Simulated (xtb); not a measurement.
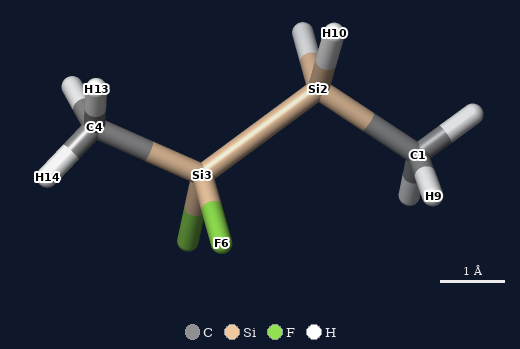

*The input geometry (stick view, seen at a tilt; atoms are numbered from 1 in the order of the input).*

Bond lengths as drawn: C–H 1.09 Å, C–Si 1.89 to 1.90 Å, F–Si 1.61 Å, H–Si 1.47 Å and Si–Si 2.30 Å.

Frequency calculation, with input and output: C2H8F2Si2 (part 1 of 2)

C2H8F2Si2, computed with GFN2-xTB (xtb 6.7.1 later snapshot).

The geometry was optimised with GFN2-xTB.

**The input (struc.xyz)**
```
14

C     -1.40557100     0.49042000     2.10895800
Si    -0.05128800    -0.45483800     1.17139300
Si     0.13158700     0.28098200    -1.00015500
C      1.41773300    -0.46370900    -2.16991000
F     -1.28733400     0.19704500    -1.76541600
F      0.33118800     1.88191000    -1.05853600
H     -2.37401000     0.36293500     1.63180800
H     -1.49569700     0.14655400     3.13577000
H     -1.19275100     1.55616300     2.13507300
H      1.22585500    -0.28386700     1.88289300
H     -0.36627500    -1.89222900     1.20449100
H      1.26603000    -1.53109700    -2.30023300
H      2.42679200    -0.31985500    -1.79520100
H      1.36084100     0.00038700    -3.15213300
```

Machine: 1 thread of Arm Neoverse N1, 98 GiB of memory available, shared host.

Launched with:
```bash
xtb struc.xyz --uhf 0 --hess --raman --ptb > run.log 2> xtb.err
```

**What the program printed**
```
* xtb version 6.7.1
   ID    Z sym.   atoms
    1    6 C      1, 4
    2   14 Si     2, 3
    3    9 F      5, 6
    4    1 H      7-14

           -------------------------------------------------
          |                Calculation Setup                |
           -------------------------------------------------

          program call               : xtb struc.xyz --uhf 0 --hess --raman --ptb
          coordinate file            : struc.xyz
          omp threads                :                     1

           -------------------------------------------------
          |                 G F N 2 - x T B                 |
           -------------------------------------------------

      * Hamiltonian:
        H0-scaling (s, p, d)           1.850000    2.230000    2.230000
        zeta-weighting                 0.500000
      * Dispersion:
        s8                             2.700000
        a1                             0.520000
        a2                             5.000000
        s9                             5.000000
      * Repulsion:
        kExp                           1.500000    1.000000
        rExp                           1.000000
      * Coulomb:
        alpha                          2.000000
        third order                    shell-resolved
        anisotropic                    true
        a3                             3.000000
        a5                             4.000000
        cn-shift                       1.200000
        cn-exp                         4.000000
        max-rad                        5.000000

          ...................................................
          :                      SETUP                      :
          :.................................................:
          :  # basis functions                  44          :
          :  # atomic orbitals                  42          :
          :  # shells                           22          :
          :  # electrons                        38          :
          :  max. iterations                   250          :
          :  Hamiltonian                  GFN2-xTB          :
          :  restarted?                      false          :
          :  GBSA solvation                  false          :
          :  PC potential                    false          :
          :  electronic temp.          300.0000000     K    :
          :  accuracy                    1.0000000          :
          :  -> integral cutoff          0.2500000E+02      :
          :  -> integral neglect         0.1000000E-07      :
          :  -> SCF convergence          0.1000000E-05 Eh   :
          :  -> wf. convergence          0.1000000E-03 e    :
          :  Broyden damping             0.4000000          :
          :  net charge                          0          :
          :  unpaired electrons                  0          :
          ...................................................

 iter      E             dE          RMSdq      gap      omega  full diag
   1    -21.4825464 -0.214825E+02  0.500E+00    4.97       0.0  T
   2    -21.5607675 -0.782212E-01  0.273E+00    4.52       1.0  T
   3    -21.5661588 -0.539123E-02  0.156E+00    4.70       1.0  T
   4    -21.5671769 -0.101816E-02  0.963E-01    4.74       1.0  T
   5    -21.5689574 -0.178052E-02  0.597E-01    4.75       1.0  T
   6    -21.5689739 -0.164882E-04  0.293E-01    4.76       1.0  T
   7    -21.5692039 -0.229935E-03  0.705E-02    4.74       1.0  T
   8    -21.5692055 -0.165654E-05  0.240E-02    4.74       1.1  T
   9    -21.5692060 -0.455131E-06  0.103E-02    4.74       2.6  T
  10    -21.5692060 -0.580378E-07  0.496E-03    4.74       5.4  T
  11    -21.5692061 -0.346441E-07  0.257E-03    4.74      10.4  T
  12    -21.5692061 -0.407574E-08  0.689E-04    4.74      38.8  T
  13    -21.5692061  0.485141E-09  0.420E-04    4.74      63.6  T

   *** convergence criteria satisfied after 13 iterations ***

         #    Occupation            Energy/Eh            Energy/eV
      -------------------------------------------------------------
         1        2.0000           -0.8796523             -23.9366
       ...           ...                  ...                  ...
        13        2.0000           -0.4756193             -12.9423
        14        2.0000           -0.4744868             -12.9114
        15        2.0000           -0.4737859             -12.8924
        16        2.0000           -0.4542405             -12.3605
        17        2.0000           -0.4332659             -11.7898
        18        2.0000           -0.4192524             -11.4084
        19        2.0000           -0.3808329             -10.3630 (HOMO)
        20                         -0.2067578              -5.6262 (LUMO)
        21                         -0.2061501              -5.6096
        22                         -0.1738503              -4.7307
        23                         -0.1410044              -3.8369
        24                         -0.1376643              -3.7460
       ...                                ...                  ...
        42                          0.9709623              26.4212
      -------------------------------------------------------------
                  HL-Gap            0.1740751 Eh            4.7368 eV
             Fermi-level           -0.2937953 Eh           -7.9946 eV

 SCC (total)                   0 d,  0 h,  0 min,  0.014 sec
 SCC setup                      ...        0 min,  0.000 sec (  0.817%)
 Dispersion                     ...        0 min,  0.000 sec (  0.503%)
 classical contributions        ...        0 min,  0.000 sec (  0.100%)
 integral evaluation            ...        0 min,  0.002 sec ( 12.353%)
 iterations                     ...        0 min,  0.008 sec ( 57.337%)
 molecular gradient             ...        0 min,  0.004 sec ( 27.652%)
 printout                       ...        0 min,  0.000 sec (  1.016%)

         :::::::::::::::::::::::::::::::::::::::::::::::::::::
         ::                     SUMMARY                     ::
         :::::::::::::::::::::::::::::::::::::::::::::::::::::
         :: total energy             -21.393354825125 Eh    ::
         :: gradient norm              0.000039324439 Eh/a0 ::
         :: HOMO-LUMO gap              4.736824969467 eV    ::
         ::.................................................::
         :: SCC energy               -21.569188562519 Eh    ::
         :: -> isotropic ES            0.050604597963 Eh    ::
         :: -> anisotropic ES          0.001936483670 Eh    ::
         :: -> anisotropic XC          0.004479944950 Eh    ::
         :: -> dispersion             -0.008642819024 Eh    ::
         :: repulsion energy           0.175833737393 Eh    ::
         :: add. restraining           0.000000000000 Eh    ::
         :: total charge              -0.000000000000 e     ::
         :::::::::::::::::::::::::::::::::::::::::::::::::::::

           -------------------------------------------------
          |                Numerical Hessian                |
           -------------------------------------------------
step length          :   0.00500
SCC accuracy         :   0.30000
Hessian scale factor :   1.00000
frozen atoms in %    :   0.00000    0
RMS gradient         :   0.00004
estimated CPU  time      0.01 min
Hessian matrix computed using GFN2-xTB.

           -------------------------------------------------
          |                      P T B                      |
           -------------------------------------------------

                              @@@ @

Calculating vibrational intensities using PTB ...
estimated CPU  time      0.13 min
... done.

writing file <hessian>, containing the non-mass-weighted Hessian matrix in atomic units (Eₕ/Bohr²).

 projected vibrational frequencies (cm⁻¹)
eigval :       -0.00    -0.00    -0.00     0.00     0.00     0.00
eigval :       -4.92    82.80    83.63   112.92   139.51   149.65
eigval :      184.44   235.70   250.37   415.35   445.80   566.15
eigval :      660.32   729.38   756.02   778.82   787.52   804.05
eigval :      819.50   826.36   844.72   849.66  1365.53  1377.24
eigval :     1472.23  1476.05  1477.75  1480.15  2188.34  2195.90
eigval :     3023.50  3029.02  3031.35  3034.23  3043.04  3047.93
           -------------------------------------------------
          |                Property Printout                |
           -------------------------------------------------

    * Orbital Energies and Occupations

         #    Occupation            Energy/Eh            Energy/eV
      -------------------------------------------------------------
         1        2.0000           -0.8796493             -23.9365
       ...           ...                  ...                  ...
         7        2.0000           -0.5211312             -14.1807
         8        2.0000           -0.5129950             -13.9593
         9        2.0000           -0.5120546             -13.9337
        10        2.0000           -0.5015020             -13.6466
        11        2.0000           -0.4927370             -13.4081
        12        2.0000           -0.4756454             -12.9430
        13        2.0000           -0.4756195             -12.9423
        14        2.0000           -0.4744886             -12.9115
        15        2.0000           -0.4737875             -12.8924
        16        2.0000           -0.4542388             -12.3605
        17        2.0000           -0.4332660             -11.7898
        18        2.0000           -0.4192532             -11.4085
        19        2.0000           -0.3808301             -10.3629 (HOMO)
        20                         -0.2067553              -5.6261 (LUMO)
        21                         -0.2061466              -5.6095
        22                         -0.1738482              -4.7306
        23                         -0.1410010              -3.8368
        24                         -0.1376613              -3.7460
        25                         -0.0743506              -2.0232
        26                         -0.0649098              -1.7663
        27                         -0.0331649              -0.9025
        28                          0.0410020               1.1157
        29                          0.0492540               1.3403
        30                          0.1693695               4.6088
       ...                                ...                  ...
        42                          0.9709670              26.4214
      -------------------------------------------------------------
                  HL-Gap            0.1740748 Eh            4.7368 eV
             Fermi-level           -0.2937927 Eh           -7.9945 eV

     #   Z          covCN         q      C6AA      α(0)
     1   6          3.649    -0.206    24.957     7.176
     2  14          3.653     0.395   100.115    19.182
     3  14          3.232     0.556   131.141    23.817
     4   6          3.651    -0.206    24.947     7.174
     5   9          0.705    -0.283    12.139     4.114
     6   9          0.705    -0.283    12.139     4.114
     7   1          0.925     0.039     2.466     2.456
     8   1          0.925     0.036     2.499     2.472
     9   1          0.925     0.039     2.466     2.456
    10   1          0.916    -0.103     5.660     3.721
    11   1          0.916    -0.102     5.650     3.718
    12   1          0.925     0.032     2.558     2.501
    13   1          0.925     0.032     2.557     2.501
    14   1          0.925     0.054     2.270     2.356

 Mol. C6AA /au·bohr⁶  :       2678.637769
 Mol. C8AA /au·bohr⁸  :      95177.646931
 Mol. α(0) /au        :         87.757291

Wiberg/Mayer (AO) data.
largest (>0.10) Wiberg bond orders for each atom

 ---------------------------------------------------------------------------
     #   Z sym  total        # sym  WBO       # sym  WBO       # sym  WBO
 ---------------------------------------------------------------------------
     1   6      3.980 --     8      0.985     7      0.982     9      0.982
                             2      0.942
     2  14      3.644 --     1      0.942    10      0.896    11      0.896
                             3      0.782
     3  14      3.986 --     5      1.085     6      1.085     4      0.908
                             2      0.782
     4   6      3.982 --    12      0.990    13      0.990    14      0.977
                             3      0.908
     5   9      1.175 --     3      1.085
     6   9      1.175 --     3      1.085
     7   1      0.999 --     1      0.982
     8   1      0.998 --     1      0.985
     9   1      0.999 --     1      0.982
    10   1      0.989 --     2      0.896
    11   1      0.990 --     2      0.896
    12   1      0.999 --     4      0.990
    13   1      0.999 --     4      0.990
    14   1      0.997 --     4      0.977
```

Time and hardware: the xtb run behind this (14 atoms in its input) took 8.4 s of wall time on one thread of Arm Neoverse N1. The machine was shared with other jobs.
